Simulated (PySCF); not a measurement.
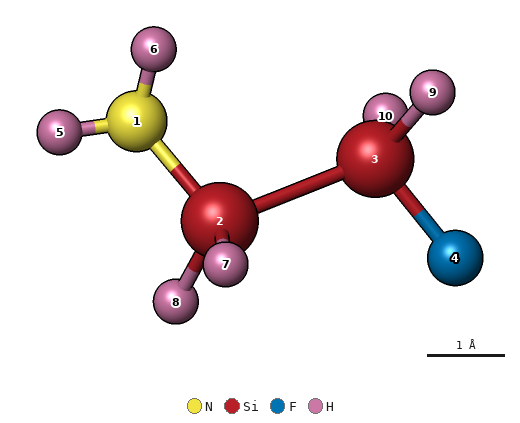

Fig. 1: The input geometry (ball-and-stick view, seen at a tilt; atoms are numbered from 1 in the order of the input). Bond lengths as drawn: F–Si 1.66 Å, H–N 1.02 to 1.04 Å, H–Si 1.45 to 1.48 Å, N–Si 1.70 Å and Si–Si 2.29 Å.

## Geometry relaxation of Si$_{2}$NH$_{6}$F

- system: Si$_{2}$NH$_{6}$F
- method: PBE0-D3(BJ)/def2-SVP geometry optimisation, gas phase (PySCF 2.14.0)

### Input
```
{"job": {"xc": "PBE0", "basis": "def2-SVP", "d3": "d3bj", "grid": 1, "shake": 0.01, "kind": "geom"}, "charge": 0, "multiplicity": 1}
N     -1.657930     0.058220    -0.567500
Si    -0.505480    -0.451560     0.570320
Si     1.500270     0.273550    -0.250880
F      2.689320    -0.420920     0.670550
H     -2.631970    -0.236610    -0.474140
H     -1.682180     1.045940    -0.886290
H     -0.737280     0.018230     1.955360
H     -0.673560    -1.896800     0.603850
H      1.827340     1.703730    -0.060650
H      1.921910    -0.114720    -1.581690
```

The first line tells a small driver script what to run in PySCF; the rest is the geometry in Å.

Run on 1 CPU thread, shared host.

Launched with:
```bash
OMP_NUM_THREADS=1 python <driver script> task.json out
```

### The program's output
```
step   0  E = -736.53616857  max force = 0.037900
step   1  E = -736.54593795  max force = 0.007433
step   2  E = -736.54640749  max force = 0.001191
step   3  E = -736.54648074  max force = 0.000808
step   4  E = -736.54655454  max force = 0.001239
step   5  E = -736.54661045  max force = 0.001056
step   6  E = -736.54667787  max force = 0.000946
step   7  E = -736.54673221  max force = 0.000769
step   8  E = -736.54676322  max force = 0.000697
step   9  E = -736.54678922  max force = 0.000563
step  10  E = -736.54681814  max force = 0.000574
step  11  E = -736.54682932  max force = 0.000255
optimisation converged
```

### Trajectory as extended XYZ (Å, eV, eV/Å), 10 of the 12 frames kept, from step=0 to step=11
```
10
Properties=species:S:1:pos:R:3:forces:R:3 step=0 energy=-20042.17000
N    -1.6579    0.0582   -0.5675   -1.3804   1.5899  -1.2634
Si   -0.5055   -0.4516    0.5703   -0.3104   0.0111   0.3756
Si    1.5003    0.2736   -0.2509    1.9489  -0.2077   1.1778
F     2.6893   -0.4209    0.6705   -0.4371  -0.0697   0.0328
H    -2.6320   -0.2366   -0.4741    0.3068  -0.1118   0.0031
H    -1.6822    1.0459   -0.8863    0.1562  -0.8900   0.3109
H    -0.7373    0.0182    1.9554    0.2003   0.1867   0.4435
H    -0.6736   -1.8968    0.6038    0.2601  -0.8226   0.0941
H     1.8273    1.7037   -0.0607   -0.4545   0.4901  -0.1551
H     1.9219   -0.1147   -1.5817   -0.2898  -0.1760  -1.0194
10
Properties=species:S:1:pos:R:3:forces:R:3 step=1 energy=-20042.43584
N    -1.6913    0.1221   -0.6378    0.0656   0.0495   0.0353
Si   -0.5195   -0.4391    0.5203   -0.0734  -0.0893   0.0139
Si    1.6042    0.2371   -0.1859   -0.3822  -0.0436   0.0884
F     2.6529   -0.5043    0.8199    0.1937   0.0425  -0.0247
H    -2.6504   -0.1945   -0.5400   -0.0296  -0.0215  -0.0140
H    -1.6834    1.1118   -0.8623   -0.0391   0.0136  -0.0327
H    -0.7006    0.0366    1.9360   -0.0004  -0.0091   0.0184
H    -0.5794   -1.9330    0.5610   -0.0197   0.0147  -0.0109
H     1.7415    1.7173   -0.0409    0.1567   0.0175  -0.0630
H     1.8768   -0.1741   -1.5922    0.1283   0.0257  -0.0109
10
Properties=species:S:1:pos:R:3:forces:R:3 step=2 energy=-20042.44862
N    -1.7013    0.1232   -0.6316    0.0520   0.0551   0.0414
Si   -0.5316   -0.4444    0.5265   -0.0613  -0.0169  -0.0012
Si    1.5966    0.2384   -0.1825   -0.0571  -0.0202   0.0539
F     2.6796   -0.4812    0.8064    0.0523  -0.0015   0.0091
H    -2.6599   -0.2004   -0.5438    0.0100  -0.0206  -0.0122
H    -1.6994    1.1127   -0.8594   -0.0179  -0.0124  -0.0115
H    -0.7153    0.0241    1.9453    0.0129  -0.0086  -0.0044
H    -0.5964   -1.9375    0.5589   -0.0018   0.0086  -0.0160
H     1.7774    1.7172   -0.0579    0.0077   0.0141  -0.0391
H     1.9010   -0.1721   -1.5840    0.0032   0.0024  -0.0199
10
Properties=species:S:1:pos:R:3:forces:R:3 step=4 energy=-20042.45262
N    -1.6864    0.1454   -0.6144   -0.0174   0.0199   0.0120
Si   -0.5371   -0.4509    0.5451    0.0342   0.0111   0.0097
Si    1.5886    0.2308   -0.1750    0.0637   0.0004  -0.0275
F     2.7129   -0.4536    0.7961   -0.0361   0.0168  -0.0117
H    -2.6402   -0.1996   -0.5697    0.0085  -0.0085  -0.0171
H    -1.6916    1.1351   -0.8376    0.0030   0.0020   0.0107
H    -0.7201   -0.0049    1.9700   -0.0038  -0.0066   0.0030
H    -0.6130   -1.9428    0.5452   -0.0122  -0.0066  -0.0065
H     1.7657    1.7152   -0.1028   -0.0238  -0.0060   0.0122
H     1.8719   -0.1947   -1.5790   -0.0160  -0.0227   0.0152
10
Properties=species:S:1:pos:R:3:forces:R:3 step=5 energy=-20042.45414
N    -1.6748    0.1646   -0.5998   -0.0396   0.0041  -0.0090
Si   -0.5367   -0.4550    0.5566    0.0538   0.0112   0.0114
Si    1.5851    0.2244   -0.1755    0.0543   0.0092  -0.0500
F     2.7294   -0.4330    0.7901   -0.0329   0.0134  -0.0046
H    -2.6240   -0.1946   -0.5897    0.0049  -0.0017  -0.0135
H    -1.6834    1.1565   -0.8115    0.0064   0.0090   0.0193
H    -0.7206   -0.0269    1.9863   -0.0040  -0.0062   0.0051
H    -0.6250   -1.9461    0.5326   -0.0145  -0.0065  -0.0011
H     1.7494    1.7117   -0.1344   -0.0206  -0.0081   0.0218
H     1.8513   -0.2217   -1.5767   -0.0077  -0.0244   0.0207
10
Properties=species:S:1:pos:R:3:forces:R:3 step=6 energy=-20042.45597
N    -1.6607    0.1950   -0.5767   -0.0394  -0.0071  -0.0300
Si   -0.5340   -0.4617    0.5694    0.0458   0.0049   0.0088
Si    1.5818    0.2141   -0.1813    0.0148   0.0087  -0.0486
F     2.7497   -0.3991    0.7835   -0.0097   0.0069   0.0068
H    -2.6017   -0.1820   -0.6178   -0.0013   0.0025  -0.0024
H    -1.6743    1.1918   -0.7615    0.0044   0.0131   0.0246
H    -0.7172   -0.0616    2.0070    0.0021  -0.0043   0.0059
H    -0.6442   -1.9507    0.5108   -0.0131  -0.0028   0.0019
H     1.7221    1.7044   -0.1827   -0.0108  -0.0057   0.0171
H     1.8294   -0.2703   -1.5728    0.0071  -0.0161   0.0161
10
Properties=species:S:1:pos:R:3:forces:R:3 step=7 energy=-20042.45745
N    -1.6497    0.2287   -0.5492   -0.0150  -0.0083  -0.0395
Si   -0.5298   -0.4709    0.5785    0.0166  -0.0028   0.0060
Si    1.5792    0.2021   -0.1926   -0.0207  -0.0014  -0.0237
F     2.7698   -0.3546    0.7778    0.0104   0.0011   0.0133
H    -2.5805   -0.1624   -0.6429   -0.0075   0.0027   0.0118
H    -1.6696    1.2318   -0.6936   -0.0016   0.0110   0.0224
H    -0.7073   -0.1026    2.0251    0.0107  -0.0014   0.0045
H    -0.6670   -1.9561    0.4833   -0.0078   0.0017   0.0000
H     1.6879    1.6938   -0.2408   -0.0027  -0.0002   0.0016
H     1.8178   -0.3297   -1.5677    0.0175  -0.0024   0.0037
10
Properties=species:S:1:pos:R:3:forces:R:3 step=9 energy=-20042.45900
N    -1.6490    0.2640   -0.5164    0.0290  -0.0036  -0.0241
Si   -0.5225   -0.4849    0.5751   -0.0283  -0.0069   0.0036
Si    1.5788    0.1869   -0.2167   -0.0177  -0.0063   0.0192
F     2.7830   -0.2954    0.7772    0.0064  -0.0038   0.0089
H    -2.5741   -0.1321   -0.6398   -0.0092   0.0034   0.0223
H    -1.6791    1.2744   -0.5957   -0.0103   0.0007   0.0047
H    -0.6748   -0.1496    2.0328    0.0154  -0.0014   0.0014
H    -0.6939   -1.9640    0.4446    0.0008   0.0036  -0.0072
H     1.6442    1.6782   -0.3175    0.0039   0.0035  -0.0193
H     1.8383   -0.3977   -1.5657    0.0102   0.0110  -0.0095
10
Properties=species:S:1:pos:R:3:forces:R:3 step=10 energy=-20042.45979
N    -1.6597    0.2700   -0.5098    0.0295  -0.0013  -0.0033
Si   -0.5195   -0.4902    0.5615   -0.0254  -0.0054   0.0045
Si    1.5815    0.1824   -0.2310    0.0034   0.0025   0.0267
F     2.7745   -0.2796    0.7867   -0.0054   0.0018  -0.0022
H    -2.5911   -0.1203   -0.6038   -0.0075   0.0020   0.0154
H    -1.6942    1.2824   -0.5600   -0.0072  -0.0006  -0.0082
H    -0.6466   -0.1602    2.0230    0.0067  -0.0062   0.0007
H    -0.7003   -1.9676    0.4266    0.0036   0.0012  -0.0089
H     1.6352    1.6735   -0.3451    0.0049   0.0007  -0.0177
H     1.8710   -0.4105   -1.5703   -0.0026   0.0054  -0.0070
10
Properties=species:S:1:pos:R:3:forces:R:3 step=11 energy=-20042.46009
N    -1.6628    0.2736   -0.5044    0.0105  -0.0016   0.0028
Si   -0.5183   -0.4938    0.5571   -0.0076   0.0006   0.0059
Si    1.5816    0.1815   -0.2369    0.0067   0.0053   0.0131
F     2.7721   -0.2677    0.7896   -0.0061   0.0037  -0.0025
H    -2.5967   -0.1142   -0.5856   -0.0050   0.0023   0.0093
H    -1.6992    1.2867   -0.5432    0.0002  -0.0012  -0.0100
H    -0.6336   -0.1704    2.0212   -0.0011  -0.0079   0.0010
H    -0.7029   -1.9700    0.4155    0.0048   0.0000  -0.0079
H     1.6298    1.6718   -0.3641    0.0023  -0.0007  -0.0087
H     1.8809   -0.4177   -1.5714   -0.0049  -0.0004  -0.0030
```

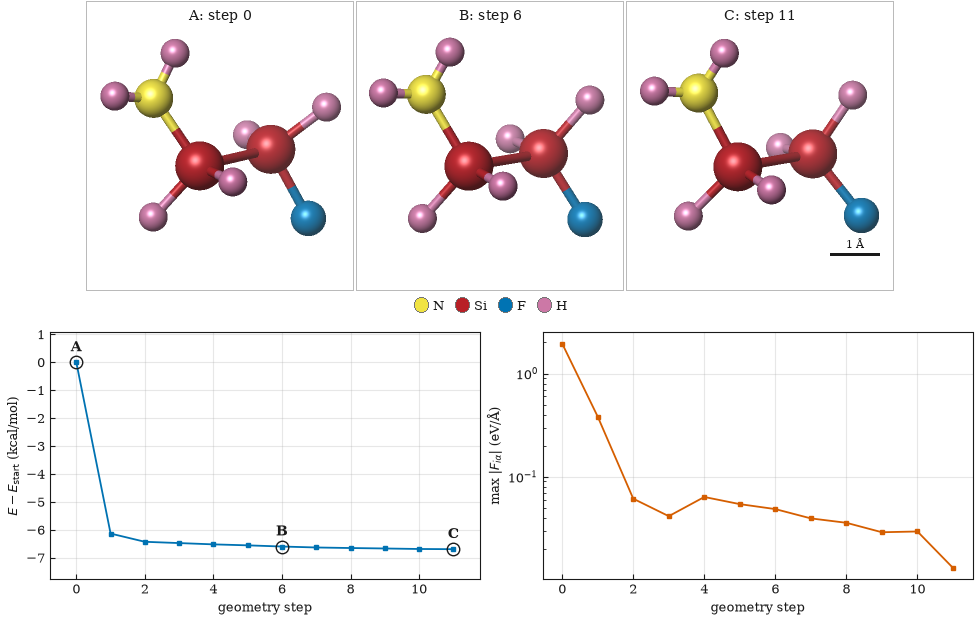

Fig. 2: Frames of the relaxation (ball-and-stick view, seen at a tilt) above the curves, on which the letters mark them (steps are counted from 0).

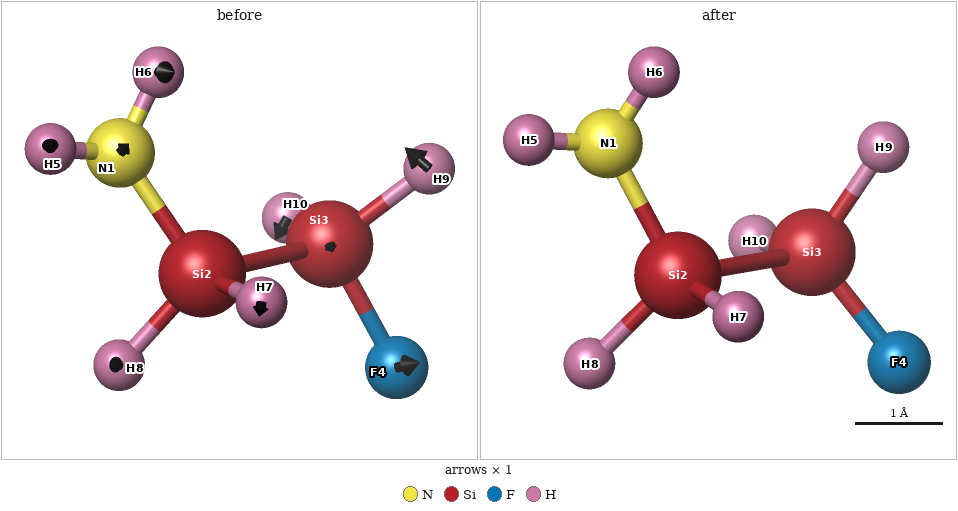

Fig. 3: Before (left) and after (right) the relaxation, at one scale (ball-and-stick view, seen at a tilt). The black arrows give the displacements, at true length. The atom that moves furthest after the best rigid fit is H9 (0.39 Å). Largest moves by element: H 0.39 Å, F 0.32 Å, N 0.16 Å, Si 0.11 Å. Among the contacts that change: Si2–Si3 2.285 → 2.344 Å, Si3–H10 1.449 → 1.493 Å, N1–Si2 1.698 → 1.739 Å, Si2–H8 1.455 → 1.494 Å. Among the angles that change: Si2–Si3–H10 120.0° → 111.5°, F4–Si3–H9 100.1° → 107.7°, Si2–Si3–H9 117.0° → 110.1°. After 11 geometry steps the energy has fallen by 6.69 kcal/mol. Largest force component: 1.9 eV/Å at the start, 0.013 eV/Å at the end. (Atoms are counted from 1 in the order of the input.)

### Key numbers

- outcome: converged
- total energy: −736.546829 hartree
- dipole moment: 2.86 D
- point group: C1
- wall time: 34 s
- peak memory: 0.39 GiB

Hardware used: one thread of Arm Neoverse V1. The machine was shared with other jobs.
